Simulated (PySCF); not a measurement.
**FH6PSi2: density, localisation and related maps**

```xyz
10

F    -0.0153   -2.0688   -0.6848
P     0.1116   -0.3077   -1.1021
Si    1.9363    0.1105    0.1333
Si   -1.9429    0.2380   -0.1510
H     3.1030    0.0202   -1.3507
H     1.7942   -1.0577    1.4543
H     1.9206    1.6299    0.8260
H    -2.4041    1.7449   -0.2498
H    -1.7751   -0.0455    1.1528
H    -3.1549   -0.5303   -0.6724
```

Geometry: GFN2-xTB, normal-mode sample at 1000 K.

The calculation used CAM-B3LYP/def2-SVPD, SCF density, gas phase (PySCF 2.14.0).

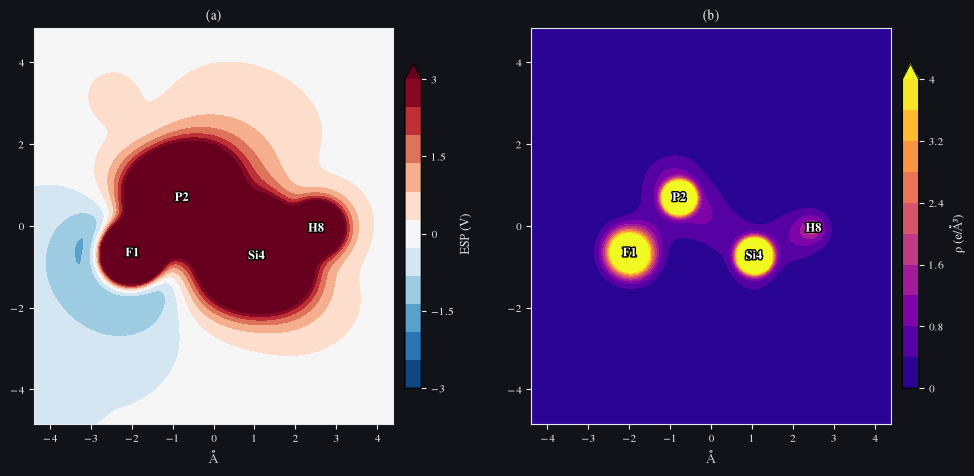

Figure 1. (a) electrostatic potential; (b) total electron density on the plane of atoms F1, P2 and Si4.

Q: Describe what can be read from this map.

A:
- Atoms in the plane: F, P, Si and H.
- P–F (1.81 Å): ρ at the midpoint is about 0.78 e/Å³, with its minimum of 0.67 e/Å³ about 0.7 Å from P.
- Si–P (2.33 Å): the density is about 0.67 e/Å³ at the midpoint, with its minimum of 0.58 e/Å³ about 0.8 Å from Si.
- In this plane, outside the dense part of the molecule, the potential is most negative (−1.4 V) near F1.

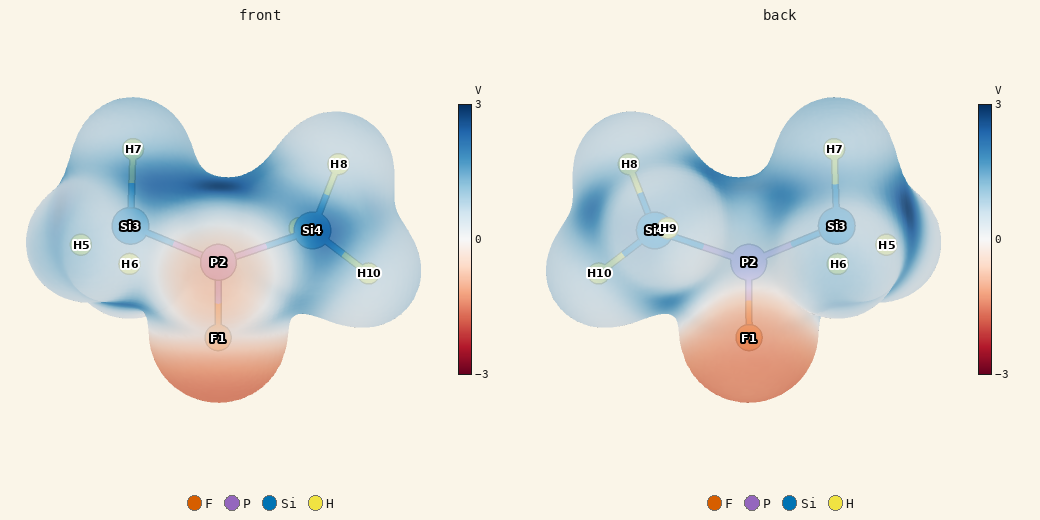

Figure 2. The electrostatic potential painted on the density surface at 0.004 e/bohr³, seen from the front and from behind; the colour scale runs from red (negative) to blue (positive).

Q: Describe the electrostatic potential map.

A: The most negative region (about −1.5 V, or −35 kcal/mol for a unit charge) lies over F1, the most positive (about +2.7 V, or +62 kcal/mol for a unit charge) over P2 and Si3.

Run time: the TDDFT CAM-B3LYP/def2-SVPD run behind this (10 atoms in its input) needed 13 s of wall time on one thread of Arm Neoverse V2, with a peak memory of 0.71 GiB. The host was shared, so the time is rough.
